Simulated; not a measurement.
**The stack of 1T-SnS2 under 1T-NiTe2, upper layer turned by 180° between two gates**

Aim: screening and gap of the neutral stack of 1T-SnS2 under 1T-NiTe2, upper layer turned by 180° between oppositely charged gates.

Program: an electronic-structure code. Level of theory: plane-wave DFT, LDA, built-in PAW, in the first sound run; inputs show where later runs differ. Results are calculated unless marked as measured.

## (1) Starting point

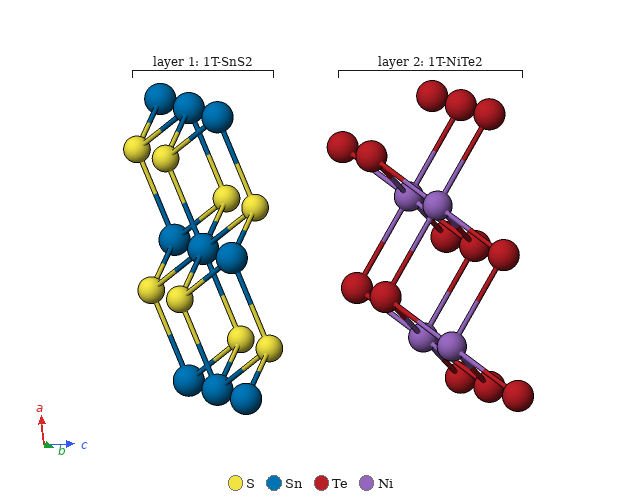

The cell as given, from the side, with the c axis across the page (sulfur yellow, tin blue, tellurium red, nickel purple). 2×2×1 cells are drawn. Bonds to atoms that aren't drawn are left out. Some periodic images of atoms are drawn too.

The cell holds 6 atoms: 2 S, 1 Sn, 2 Te and 1 Ni. Cell: a = 3.740 Å, b = 3.740 Å, c = 45.969 Å, α = 90.0°, β = 90.0°, γ = 120.0°. Regions: layer 1: 1T-SnS2, 3 atoms (2 S and 1 Sn); layer 2: 1T-NiTe2, 3 atoms (2 Te and 1 Ni). Vacuum lies along c.

## (2) Relaxation

The starting cell is a guess, so the in-plane lattice and the atoms are relaxed first, with the slab cut off from its images along the normal.

input.yaml reads:

```yaml
crystal:
  lattice:
    - [3.74, 0.0, 0.0]
    - [-1.87, 3.2389350102, 0.0]
    - [0.0, 0.0, 45.9691285056]
  atoms:
    - { symbol: S, position: [0.6666666667, 0.3333333333, 0.4187592984] }
    - { symbol: Sn, position: [0.0, 0.0, 0.4385026229] }
    - { symbol: S, position: [0.3333333333, 0.6666666667, 0.4582459474] }
    - { symbol: Te, position: [0.6666666667, 0.3333333333, 0.5267701963] }
    - { symbol: Ni, position: [0.3333333333, 0.6666666667, 0.5540054489] }
    - { symbol: Te, position: [0.0, 0.0, 0.5812407016] }
  periodic: [true, true, false]
kpoints:
  mp_grid: { grid: [12, 12, 1] }
hamiltonian:
  xc: lda
scf:
  occupations: { method: fermi_dirac, width: 0.05 }
  convergence: { dr2_threshold: 1.0e-09 }
relax:
  f_tol: 0.004
  max_steps: 90
  cell: {}
output:
  write_potential: true
  write_density: true
  volumetric_format: npy
```

On the command line:

```console
> dft run input.yaml --threads 4 --pin off --max-ram 6144MiB --backend cpu --events-out ev --progress --plain --runs-dir out
```

Numbers of over 12 decimals in the logs are rounded to 6 here.

What it wrote:

```text
Warning: relax.cell: scf.convergence.dr2_threshold = 1e-9 eV is looser than the 1.96611434258e-10 eV advised for a relaxation that steers and ends on the stress (1e-10 eV for each atom of the cell: 6, times the square of relax.cell.stress_2d_tol = 0.05 N/m over 17.5 Å (the atoms' height at the walk's start and 5 Å past either face), 2.862e-2 GPa, over a crystal's default 0.05). What an SCF threshold leaves in a stress goes as its square root, and in the free energy as the threshold itself, and one threshold admits the most on a small cell: [figures from the program's tests cut] Set scf.convergence.dr2_threshold to 1.96611434258e-10 eV or tighter. [rest of the remark cut]
Engine: dft, aarch64-unknown-linux-gnu
Pseudopotentials: kind: paw
Pseudopotential: S, paw, valence charge 6, recommended cutoff 420 eV (normal), S.paw
Pseudopotential: Sn, paw, valence charge 14, recommended cutoff 420 eV (normal), Sn.paw
Pseudopotential: Te, paw, valence charge 16, recommended cutoff 420 eV (normal), Te.paw
Pseudopotential: Ni, paw, valence charge 18, recommended cutoff 420 eV (normal), Ni.paw
Functional definition: SPW92
  exchange = slater_x
  correlation = pw_c
Crystal: 6 atoms, lattice volume = 556.852 Å³
Basis set: ecut = 420 eV, 10953 PW (Γ)
Bands: 46, of which v1, the nominal top of the filled ones, is band 38 counted from 1 (37 counted from 0)
Symmetry: 6 space group operations
Space group: P3m1 (ITA 156), of the structure as read, at distance tolerance 8.2e-5 Å
k-points: 19 of 144 (time reversal used)
Non-local potential: S, projectors of the file, l = 0: 2, l = 1: 2, l = 2: 2
Non-local potential: Sn, projectors of the file, l = 0: 2, l = 1: 2, l = 2: 2, l = 3: 2
Non-local potential: Te, projectors of the file, l = 0: 2, l = 1: 2, l = 2: 2, l = 3: 2
Non-local potential: Ni, projectors of the file, l = 0: 3, l = 1: 2, l = 2: 3, l = 3: 1
PAW form: soft (Blöchl's): semilocal exchange-correlation on the pseudo side does not see the compensation charge
PAW frozen core: S, regenerated for the run's functional, and the local potential with it (the file was generated under x = pbe(κ = 0.804, μ = 0.219515), c = pbe(β = 0.066725))
PAW frozen core: Sn, regenerated for the run's functional, and the local potential with it (the file was generated under x = pbe(κ = 0.804, μ = 0.219515), c = pbe(β = 0.066725))
PAW frozen core: Te, regenerated for the run's functional, and the local potential with it (the file was generated under x = pbe(κ = 0.804, μ = 0.219515), c = pbe(β = 0.066725))
PAW frozen core: Ni, regenerated for the run's functional, and the local potential with it (the file was generated under x = pbe(κ = 0.804, μ = 0.219515), c = pbe(β = 0.066725))
PAW one-centre angular grid: S, 110 points (default); XC on 64 Gauss nodes
PAW one-centre angular grid: Sn, 590 points (default); XC on 64 Gauss nodes
PAW one-centre angular grid: Te, 590 points (default); XC on 64 Gauss nodes
PAW one-centre angular grid: Ni, 590 points (default); XC on 64 Gauss nodes
Initial density: superposition of atomic densities (neutral atoms: chi_scale 0, normalization atom), corrected by the library's trained network
Initial wavefunctions: pseudopotential atomic-orbital guess
Functional: x = slater, c = lda
SCF iter   1: F=—  HF=-27045.254776 eV  |F-HF|=—  |Δ(HF+E_count)|=         —  Δρ=5.03e-3  dr2=2.33e-1  ethr=1.77e-3  ⟨swp⟩=19.8  Hψ=6732  notcnv=0  defer=11
preconditioner: auto → LDOS  [metal: Δε(μ)=0.127 eV  Ē_g=8.985 eV  σ=0.050 eV  W_gap=0.49  n_scr=46 (ndim 8)  ℏωp=9.7 eV  f_vac=0.753  D(μ)=1.63/eV (n_scr^D=10)  β→1.0]
SCF iter   2: F=—  HF=-27045.265382 eV  |F-HF|=—  |Δ(HF+E_count)|=   1.06e-2  Δρ=6.41e-3  dr2=3.06e-1  ethr=3.06e-4  ⟨swp⟩=5.4  Hψ=2098  notcnv=0  defer=28
SCF iter   3: F=—  HF=-27045.217441 eV  |F-HF|=—  |Δ(HF+E_count)|=   4.79e-2  Δρ=9.71e-4  dr2=2.50e-2  ethr=3.06e-4  ⟨swp⟩=5.1  Hψ=1761  notcnv=0  defer=27
SCF iter   4: F=—  HF=-27045.215483 eV  |F-HF|=—  |Δ(HF+E_count)|=   1.96e-3  Δρ=1.00e-3  dr2=4.58e-3  ethr=3.30e-5  ⟨swp⟩=3.5  Hψ=1700  notcnv=0  defer=23
SCF iter   5: F=—  HF=-27045.214937 eV  |F-HF|=—  |Δ(HF+E_count)|=   5.46e-4  Δρ=1.80e-4  dr2=3.66e-4  ethr=6.02e-6  ⟨swp⟩=2.9  Hψ=1430  notcnv=0  defer=23
SCF iter   6: F=—  HF=-27045.214929 eV  |F-HF|=—  |Δ(HF+E_count)|=   7.20e-6  Δρ=1.14e-4  dr2=7.76e-5  ethr=4.81e-7  ⟨swp⟩=3.0  Hψ=1631  notcnv=0  defer=23
SCF iter   7: F=—  HF=-27045.214929 eV  |F-HF|=—  |Δ(HF+E_count)|=   2.91e-8  Δρ=2.80e-5  dr2=4.09e-6  ethr=1.02e-7  ⟨swp⟩=3.2  Hψ=1493  notcnv=0  defer=23
SCF iter   8: F=—  HF=-27045.214992 eV  |F-HF|=—  |Δ(HF+E_count)|=   6.30e-5  Δρ=1.83e-5  dr2=1.62e-6  ethr=5.38e-9  ⟨swp⟩=3.3  Hψ=1981  notcnv=0  defer=23
SCF iter   9: F=—  HF=-27045.214992 eV  |F-HF|=—  |Δ(HF+E_count)|=   1.87e-8  Δρ=7.15e-6  dr2=3.03e-7  ethr=2.13e-9  ⟨swp⟩=2.6  Hψ=1559  notcnv=0  defer=23
SCF iter  10: F=—  HF=-27045.214993 eV  |F-HF|=—  |Δ(HF+E_count)|=   2.17e-7  Δρ=4.36e-6  dr2=7.57e-8  ethr=3.99e-10  ⟨swp⟩=2.9  Hψ=1741  notcnv=0  defer=23
SCF iter  11: F=—  HF=-27045.214993 eV  |F-HF|=—  |Δ(HF+E_count)|=   4.35e-8  Δρ=5.98e-7  dr2=7.70e-9  ethr=9.96e-11  ⟨swp⟩=3.2  Hψ=1744  notcnv=0  defer=23
SCF iter  12: F=—  HF=-27045.214993 eV  |F-HF|=—  |Δ(HF+E_count)|=   3.36e-8  Δρ=4.15e-7  dr2=1.20e-9  ethr=1.01e-11  ⟨swp⟩=3.2  Hψ=1695  notcnv=0  defer=23
SCF iter  13: F=-27045.214993 eV  HF=-27045.214993 eV  |F-HF|=2.40e-9  |Δ(HF+E_count)|=   1.11e-8  Δρ=1.72e-7  dr2=1.97e-10  ethr=1.32e-12  ⟨swp⟩=12.0  Hψ=6374  notcnv=0
SCF 1 converged in 13 iterations: F = -27045.214993 eV  dr2 = 1.97e-10
  greatest PAW one-centre occupation: 1.002 electrons in one spin orbital (limit 2), on the Ni atom at site 4 (counted from 0), in its partial waves of l = 1
relax step   1: F+E_penalty+E_count = -27045.21499258 eV  Δ(F+E_penalty+E_count) = +0.000e0 eV  max|allowed force component| = 5.127e0 eV/Å  Δτ_max = 0.0000 Å  P = +20.326 N/m  Ω = 556.852 Å³  fix = [c, alpha, beta]  reactions: c +0.000 N/m  (13 SCF iters, accepted)
Crystal: 6 atoms, lattice volume = 565.749 Å³
Basis set: ecut = 420 eV, 11109 PW (Γ)
Initial density: handed on by an earlier stage of this run
Initial wavefunctions: those handed on with the density
iter 1 solved again at ethr=1.80e-4 eV; its pass at ethr=3.10e-3 eV (dr2=1.36e-1 eV) is discarded
SCF iter   1: F=—  HF=-27046.951813 eV  |F-HF|=—  |Δ(HF+E_count)|=         —  Δρ=3.98e-3  dr2=1.34e-1  ethr=1.80e-4  ⟨swp⟩=4.2  Hψ=6379  notcnv=0
preconditioner: auto → LDOS  [metal: Δε(μ)=0.065 eV  Ē_g=8.695 eV  σ=0.050 eV  W_gap=0.30  n_scr=58 (ndim 8)  ℏωp=9.6 eV  f_vac=0.750  D(μ)=2.30/eV (n_scr^D=12)  β→1.0]
[...]
relax step   5: F+E_penalty+E_count = -27047.98031637 eV  Δ(F+E_penalty+E_count) = -5.018e-4 eV  max|allowed force component| = 1.691e-1 eV/Å  Δτ_max = 0.1461 Å  P = -0.875 N/m  Ω = 542.235 Å³  energy of the carried Pulay correction = +1.767e-3 eV  fix = [c, alpha, beta]  reactions: c -0.000 N/m  (11 SCF iters, accepted)
[...]
relax step   6: F+E_penalty+E_count = -27047.98975642 eV  Δ(F+E_penalty+E_count) = -9.440e-3 eV  max|allowed force component| = 3.523e-2 eV/Å  Δτ_max = 0.0544 Å  P = -0.100 N/m  Ω = 539.361 Å³  energy of the carried Pulay correction = +2.120e-3 eV  fix = [c, alpha, beta]  reactions: c -0.000 N/m  (10 SCF iters, accepted)
[...]
relax step   7: F+E_penalty+E_count = -27047.99032197 eV  Δ(F+E_penalty+E_count) = -5.655e-4 eV  max|allowed force component| = 2.634e-2 eV/Å  Δτ_max = 0.0125 Å  P = -0.061 N/m  Ω = 538.743 Å³  energy of the carried Pulay correction = +2.196e-3 eV  fix = [c, alpha, beta]  reactions: c -0.000 N/m  (8 SCF iters, accepted)
[...]
relax step   8: F+E_penalty+E_count = -27047.99046926 eV  Δ(F+E_penalty+E_count) = -1.473e-4 eV  max|allowed force component| = 7.454e-3 eV/Å  Δτ_max = 0.0077 Å  P = +0.012 N/m  Ω = 538.508 Å³  energy of the carried Pulay correction = +2.225e-3 eV  fix = [c, alpha, beta]  reactions: c +0.000 N/m  (8 SCF iters, accepted)
[...]
relax step   9: F+E_penalty+E_count = -27047.99044943 eV  Δ(F+E_penalty+E_count) = +1.983e-5 eV  max|allowed force component| = 1.766e-3 eV/Å  Δτ_max = 0.0044 Å  P = +0.002 N/m  Ω = 538.859 Å³  energy of the carried Pulay correction = +2.181e-3 eV  fix = [c, alpha, beta]  reactions: c +0.000 N/m  (7 SCF iters, accepted)
Initial wavefunctions: pseudopotential atomic-orbital guess (no wavefunctions were taken with the density)
iter 1 solved again at ethr=1.32e-6 eV; its pass at ethr=3.10e-3 eV (dr2=1.00e-3 eV) is discarded
SCF iter   1: F=—  HF=-27047.989060 eV  |F-HF|=—  |Δ(HF+E_count)|=         —  Δρ=2.31e-5  dr2=5.77e-7  ethr=1.32e-6  ⟨swp⟩=5.1  Hψ=9613  notcnv=0
eigensolver tolerance schedule: the retry pair's looser diagonalisation over-reported the residual by 1736.77 of it (diagonalisation noise at 2.85 of the residual, at the tolerance the schedule requests for it); recorded, not acted on — ethr = c·dr2/N_el stays at c = 1.0e-1
preconditioner: auto → LDOS  [metal: Δε(μ)=0.026 eV  Ē_g=8.507 eV  σ=0.050 eV  W_gap=0.13  n_scr=28 (ndim 8)  ℏωp=9.9 eV  f_vac=0.738  D(μ)=3.26/eV (n_scr^D=14)  β→1.0]
SCF iter   2: F=—  HF=-27047.989112 eV  |F-HF|=—  |Δ(HF+E_count)|=   5.21e-5  Δρ=6.49e-5  dr2=2.35e-5  ethr=7.60e-10  ⟨swp⟩=4.9  Hψ=2891  notcnv=0
SCF iter   3: F=—  HF=-27047.989106 eV  |F-HF|=—  |Δ(HF+E_count)|=   5.88e-6  Δρ=8.01e-6  dr2=2.16e-6  ethr=7.60e-10  ⟨swp⟩=2.8  Hψ=1729  notcnv=0
SCF iter   4: F=—  HF=-27047.989111 eV  |F-HF|=—  |Δ(HF+E_count)|=   4.69e-6  Δρ=3.95e-5  dr2=6.04e-6  ethr=7.60e-10  ⟨swp⟩=3.1  Hψ=1902  notcnv=0  recentre
SCF iter   5: F=—  HF=-27047.989110 eV  |F-HF|=—  |Δ(HF+E_count)|=   8.16e-7  Δρ=1.46e-6  dr2=6.51e-8  ethr=7.60e-10  ⟨swp⟩=2.3  Hψ=1619  notcnv=0
SCF iter   6: F=—  HF=-27047.989110 eV  |F-HF|=—  |Δ(HF+E_count)|=   3.69e-7  Δρ=4.59e-7  dr2=8.08e-9  ethr=8.56e-11  ⟨swp⟩=3.5  Hψ=1888  notcnv=0
SCF iter   7: F=-27047.989110 eV  HF=-27047.989110 eV  |F-HF|=3.88e-9  |Δ(HF+E_count)|=   2.41e-8  Δρ=1.57e-7  dr2=8.66e-10  ethr=1.32e-12  ⟨swp⟩=14.7  Hψ=7635  notcnv=0
SCF 10 converged in 7 iterations: F = -27047.989110 eV  dr2 = 8.66e-10
relax step  10: F+E_penalty+E_count = -27047.98911035 eV  Δ(F+E_penalty+E_count) = +1.339e-3 eV  max|allowed force component| = 1.554e-3 eV/Å  Δτ_max = 0.0000 Å  P = -0.033 N/m  Ω = 538.859 Å³  fix = [c, alpha, beta]  reactions: c -0.000 N/m  stress off target by 3.30e-2 N/m on what of the cell is left free  SCF on the basis re-selected at this cell (its energy is not comparable with the rows above)  (7 SCF iters)
basis re-selected at this cell: Δ(F+E_penalty+E_count) = +1.339e-3 eV, ΔP = -0.035 N/m vs the last step (what re-selecting the basis moved, of the pressure what is left beyond the Pulay correction that the steps carried, after the strain that the cell walked since its last selection, with what the two solves' SCF thresholds leave and, on support functions, any second-order correction that the steps lacked; it is no m [...]
WARN: The output density's exchange-correlation potential varies sharply where the density is thin. Do not read a vacuum level from v_tot or v_xc, or from such a field of the output density. On a cell that repeats whose density bears no net charge and no dipole along the vacuum's axis use v_es (v_loc + v_h of the components); under efield.dipole_correction with no amplitude use v_es + v_field, which holds any externa [...]
SCF converged after 7 iterations
Free energy (F): -27047.989110 eV
Harris-Foulkes:  -27047.989110 eV  (|F-HF|=3.88e-9)
Internal energy: -27047.962256 eV  (E = F + TS)
E sigma→0 (E₀):  -27047.975683 eV
Entropy (-TS):   -0.026855 eV (-4.476 meV/atom)
Fermi energy:    -5.054287 eV
--- Per-component energies (eV) ---
  E_band       = -2141.039887
  E_kinetic    = 1054.755015
  E_local      = -377762.848063  (includes V_loc(G=0)·N_el)
  E_nonlocal   = 63.273040
  E_hartree    = 188382.827843
  E_xc         = -904.256897
  E_vxc        = -594.366504  (∫ρ·V_xc dr)
  E_paw        = -15722.359009  (= ΣΔE_a)
  E_vpaw       = -1667.504236  (= ΣTr[D̂ρ^β])
  E_aug_tail   = -0.000014  (compensation charges beyond the density's cutoff)
  E_ewald      = 177838.123094
  E_core_change = 2.522736  (= ΣΔE_core)
  E_smearing   = -0.026855  (= −TS)
  E_closure    = 0.000000  (closes the sum)
  Σ components = -27047.989110   (vs F -27047.989110, Δ=0.00e0)
--- Forces (eV/Å), atoms counted from 1 ---
  atom   1  S      0.00000000    -0.00000000    -0.00096233
  atom   2  Sn     0.00000000    -0.00000000     0.00070191
  atom   3  S      0.00000000     0.00000000     0.00099391
  atom   4  Te     0.00000000     0.00000000     0.00031790
  atom   5  Ni     0.00000000    -0.00000000     0.00034442
  atom   6  Te     0.00000000     0.00000000    -0.00158591
  max |Σ_I F_I| component: 1.90e-4 eV/Å
--- 2D stress c σ (N/m, compression-positive) ---
       -0.033009      -0.000000      -0.000000
        0.000000      -0.033009       0.000000
       -0.000000       0.000000      -0.000000
  P = ½ c Tr σ = -0.0330 N/m
--- Band table (eV; the first three rows and the last of 19) ---
  k-point 0: bands = [... 34 lower, -6.7819, -5.4908, -4.4690, -4.4690, -3.9016, -3.2031, -3.2031, -3.0344, ... 4 higher]
  k-point 1: bands = [... 34 lower, -6.7509, -5.2839, -5.0188, -4.6828, -3.8560, -3.5841, -3.2209, -2.6459, ... 4 higher]
  k-point 2: bands = [... 34 lower, -6.7372, -5.9589, -5.1879, -5.0678, -4.4853, -3.7592, -3.2885, -2.0546, ... 4 higher]
  k-point 18: bands = [... 34 lower, -7.2749, -7.0884, -6.8078, -6.6546, -4.9798, -4.6973, -3.8288, -0.9273, ... 4 higher]
  the weakly bound empty levels are not read free of the cell's end (no_gap_told)
--- Relaxed structure (9 steps of the walk, 9 accepted, 1 SCFs on fresh bases) ---
  F+E_penalty+E_count = -27047.98911035 eV   max|allowed force component| = 1.554e-3 eV/Å   (the final SCF, on the basis selected at the relaxed cell)
  cell:  # Å, volume = 538.8590 Å³
    - [3.679079, 0, 0]
    - [-1.839539, 3.186176, 0]
    - [0, 0, 45.9691285056]
  atoms:
    - { symbol: S, position: [0.666667, 0.333333, 0.405322] }
    - { symbol: Sn, position: [-3.0213283925019882e-18, 0, 0.436585] }
    - { symbol: S, position: [0.333333, 0.666667, 0.468947] }
    - { symbol: Te, position: [0.666667, 0.333333, 0.526532] }
    - { symbol: Ni, position: [0.333333, 0.666667, 0.555494] }
    - { symbol: Te, position: [5.36303141490713e-18, 0, 0.584644] }
```

Run time: 2.6 min. Hardware: 4 threads of Arm Neoverse V1, shared host; peak memory 1.1 GiB; 10 min of CPU time.

Relaxation path:

```tsv
step	energy less that of the first step (eV)	largest force component (eV/Å)	volume (Å³)
1	0.0000	5.1267	556.85
2	-1.7022	3.1542	565.75
3	-2.5246	1.4235	563.50
4	-2.7648	0.1803	542.29
5	-2.7653	0.1691	542.24
6	-2.7748	0.0352	539.36
7	-2.7753	0.0263	538.74
8	-2.7755	0.0075	538.51
9	-2.7755	0.0018	538.86
10*	-2.7741	0.0016	538.86
```

Relaxation steps marked * repeat the geometry before them on a plane-wave basis chosen anew for their cell, so energy and pressure can jump there.

The run keeps the 6 symmetry operations that it works with, so distortions that break them were not tested.

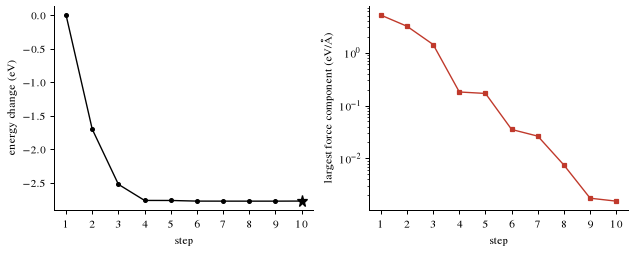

Energy and largest force along the relaxation. Stars mark steps on a basis chosen anew.

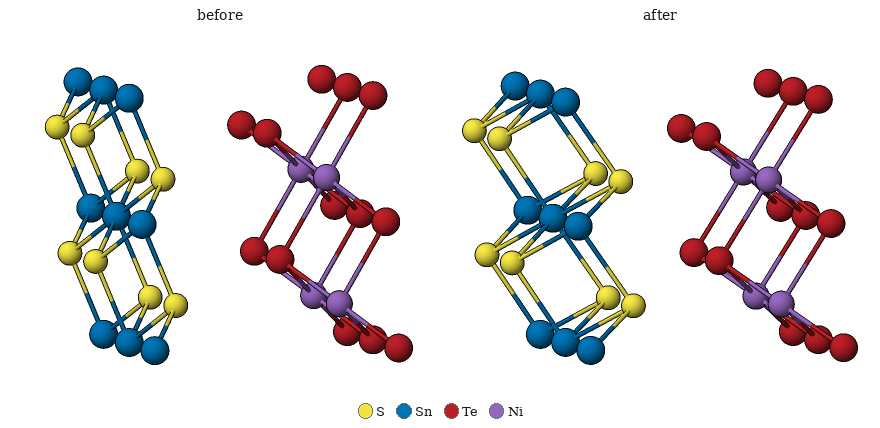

Before and after, at one scale. Bonds to atoms that aren't drawn are left out.

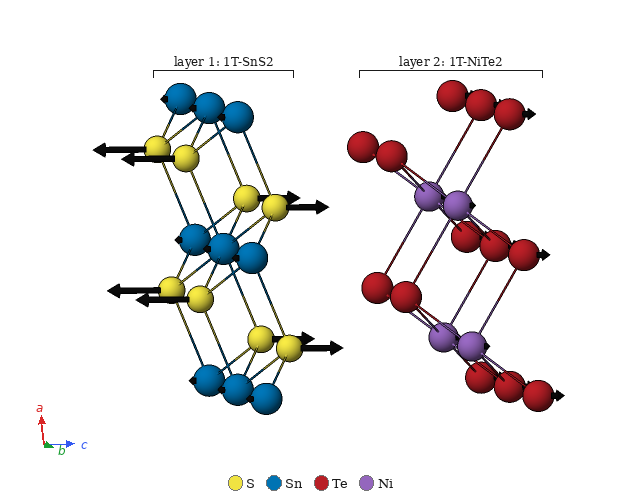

Displacements in the relaxation, exaggerated, measured against the changing cell; the longest in the cell stands for 0.62 Å. Bonds to atoms that aren't drawn are left out. 2×2×1 cells are drawn. Some periodic images of atoms are drawn too.

```tsv
cell as run	before	after	change
a (Å)	3.740	3.679	-1.6 %
b (Å)	3.740	3.679	-1.6 %
```

The atoms that moved most (Å, along periodic axes as changes of fractional coordinates times the final cell, across vacuum about the mean position):

```tsv
atom	dx	dy	dz	length
S1	0.000	0.000	-0.618	0.618
S3	0.000	0.000	0.492	0.492
Te6	0.000	0.000	0.156	0.156
Sn2	0.000	0.000	-0.088	0.088
Ni5	0.000	0.000	0.068	0.068
Te4	0.000	0.000	-0.011	0.011
```

Final coordinates:

```cif
data_structure
_symmetry_space_group_name_H-M 'P 1'
_symmetry_Int_Tables_number 1
_cell_length_a 3.6791
_cell_length_b 3.6791
_cell_length_c 45.9691
_cell_angle_alpha 90.000
_cell_angle_beta 90.000
_cell_angle_gamma 120.000
_cell_volume 538.86
loop_
_atom_site_label
_atom_site_type_symbol
_atom_site_fract_x
_atom_site_fract_y
_atom_site_fract_z
_atom_site_occupancy
S1 S 0.66667 0.33333 0.40532 1
Sn2 Sn 0.00000 0.00000 0.43659 1
S3 S 0.33333 0.66667 0.46895 1
Te4 Te 0.66667 0.33333 0.52653 1
Ni5 Ni 0.33333 0.66667 0.55549 1
Te6 Te 0.00000 0.00000 0.58464 1
```

This step gave:

| Item | Value |
| --- | --- |
| energy at zero smearing | -27047.9757 eV |

The lattice constant a goes from 3.740 to 3.679 Å.

[end of part 1 of 3]

[Logs are printed without paths, hosts, clocks, repeated set-up lines and the standing remarks that a program may print on its own settings, such as how far it seeks lower states.]

[Hosts, paths, dates, database ids (printed as entryN), source tags and the programs' standing remarks are cut or masked in the printed files.]

[Maps of the electrostatic potential energy from the program leave out the sawtooth potential of an applied field or a dipole correction, so their vacuum need not be flat; planar profiles and work functions include it.]
